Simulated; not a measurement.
# InAs seen along its three axes

InAs (space group P6₃/mmc, No. 194); a = 4.600 Å and c = 6.015 Å. This is the relaxed structure, by r²SCAN.

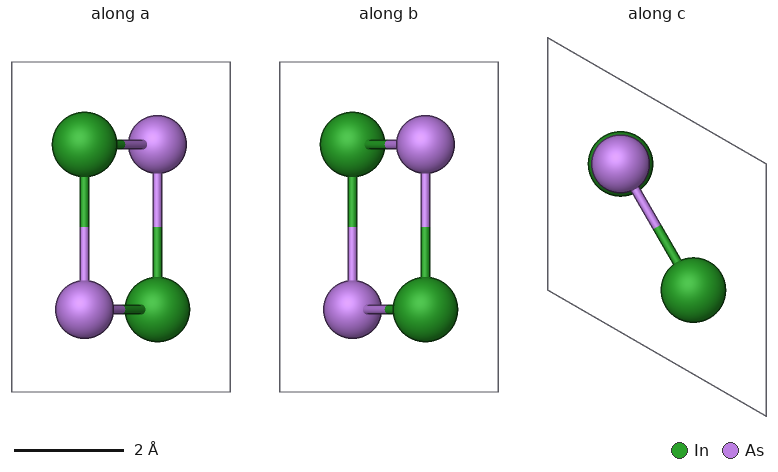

Down c the outline of the cell is a rhombus with angles of 60° and 120°, 4.60 Å on a side. The other two views show the cell's height c = 6.01 Å.

Atoms that lie behind one another merge in such a view: the 4 balls drawn show at 4 places down a, 4 places down b and 2 places down c.

The structure was constructed for the calculation and doesn't come from an experiment.

Cost of the run (cell relaxation, r2SCAN, InAs, 4 atoms, k-mesh 12×12×6, cutoff 500 eV): 40 s of wall time on 4 threads of Intel Xeon Platinum 8375C at 2.90GHz (Ice Lake), shared host.
